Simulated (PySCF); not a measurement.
C4H9O4P (SMILES CCOP1(=O)OCCO1)

```json
{"atom": "C", "x (Å)": "2.3523", "y (Å)": "-0.9717", "z (Å)": "-0.0264"}
{"atom": "C", "x (Å)": "2.0762", "y (Å)": "0.4861", "z (Å)": "-0.3471"}
{"atom": "O", "x (Å)": "0.6865", "y (Å)": "0.7138", "z (Å)": "-0.5461"}
{"atom": "P", "x (Å)": "-0.2509", "y (Å)": "0.6896", "z (Å)": "0.7567"}
{"atom": "O", "x (Å)": "0.4004", "y (Å)": "1.0733", "z (Å)": "1.9938"}
{"atom": "O", "x (Å)": "-0.9764", "y (Å)": "-0.7620", "z (Å)": "0.7352"}
{"atom": "C", "x (Å)": "-2.1611", "y (Å)": "-0.7413", "z (Å)": "-0.0265"}
{"atom": "C", "x (Å)": "-2.3507", "y (Å)": "0.7068", "z (Å)": "-0.5371"}
{"atom": "O", "x (Å)": "-1.5274", "y (Å)": "1.5269", "z (Å)": "0.2615"}
{"atom": "H", "x (Å)": "2.0068", "y (Å)": "-1.6106", "z (Å)": "-0.8358"}
{"atom": "H", "x (Å)": "1.8194", "y (Å)": "-1.2398", "z (Å)": "0.8841"}
{"atom": "H", "x (Å)": "3.4180", "y (Å)": "-1.1254", "z (Å)": "0.1208"}
{"atom": "H", "x (Å)": "2.5558", "y (Å)": "0.7916", "z (Å)": "-1.2808"}
{"atom": "H", "x (Å)": "2.4251", "y (Å)": "1.1207", "z (Å)": "0.4723"}
{"atom": "H", "x (Å)": "-2.9868", "y (Å)": "-1.0457", "z (Å)": "0.6245"}
{"atom": "H", "x (Å)": "-2.0733", "y (Å)": "-1.4464", "z (Å)": "-0.8574"}
{"atom": "H", "x (Å)": "-3.3795", "y (Å)": "1.0537", "z (Å)": "-0.4262"}
{"atom": "H", "x (Å)": "-2.0432", "y (Å)": "0.7867", "z (Å)": "-1.5839"}
```

Geometry: GFN2-xTB.

Theory: PBE0/pcSseg-1, SCF density, gas phase, non-relativistic in PySCF.

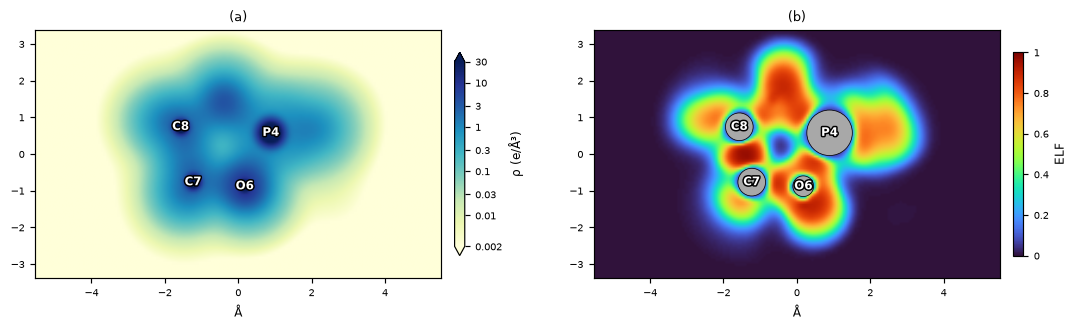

Figure 1. (a) electron density; (b) electron localisation function on the plane of atoms P4, O6 and C7. Grey discs cover the atomic cores in the ELF map.

> Read the bonding off the picture.

The section cuts through P, O and C sites. C–O (1.41 Å): ρ is about 2 e/Å³ halfway, with its minimum of 1.7 e/Å³ about 0.5 Å from C; the ELF peaks at about 0.90 between the atoms (a polar covalent bond). C–C (1.55 Å): ρ is about 1.7 e/Å³ halfway; the ELF peaks at about 0.95 between the atoms (a shared electron pair). P–O (1.62 Å): the density is about 1.4 e/Å³ at the midpoint; the ELF peaks at about 0.85 between the atoms (a shared but strongly polarised pair). The ELF also peaks beside O6 and O9, away from the bonds: lone-pair regions.

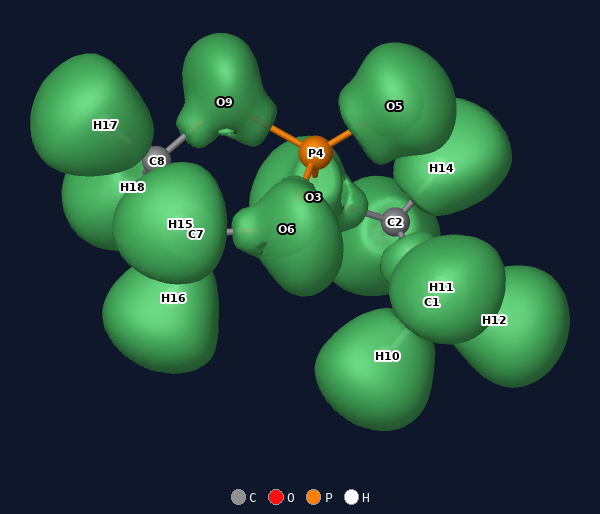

Figure 2. Isosurface of the ELF at 0.75 (green), seen at an oblique angle. Only the valence region is drawn (cores and ρ < 0.01 e/Å³ removed).

> Identify the bonds, lone pairs and shells in this picture.

At this value the surface marks out two regions between bonded C–C atoms (shared pairs), nine regions around hydrogen nuclei and four regions on O in which the atom's valence shell and bonds are merged. Profiles from the grid: P–O (1.45 Å): the ELF peaks at about 0.80 between the atoms (a polar covalent bond).

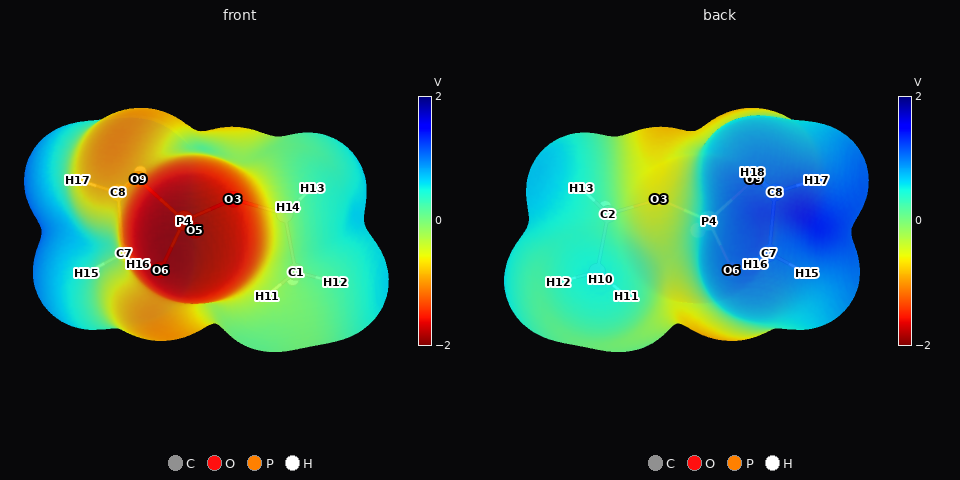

Figure 3. The electrostatic potential painted on the density surface at 0.001 e/bohr³, seen from the front and from behind; the colour scale runs from red (negative) to blue (positive).

> Describe the electrostatic potential map.

The most negative region (about −1.9 V) lies over O5, the most positive (about +1.4 V) over C7 and C8. O5 is a likely acceptor of a hydrogen bond.

> How polar is the molecule by this calculation?

Its dipole moment is 4.34 D.

The PBE0/pcSseg-1 NMR shielding run behind this (18 atoms in its input) took 33 s (wall time) on one thread (processor not recorded).
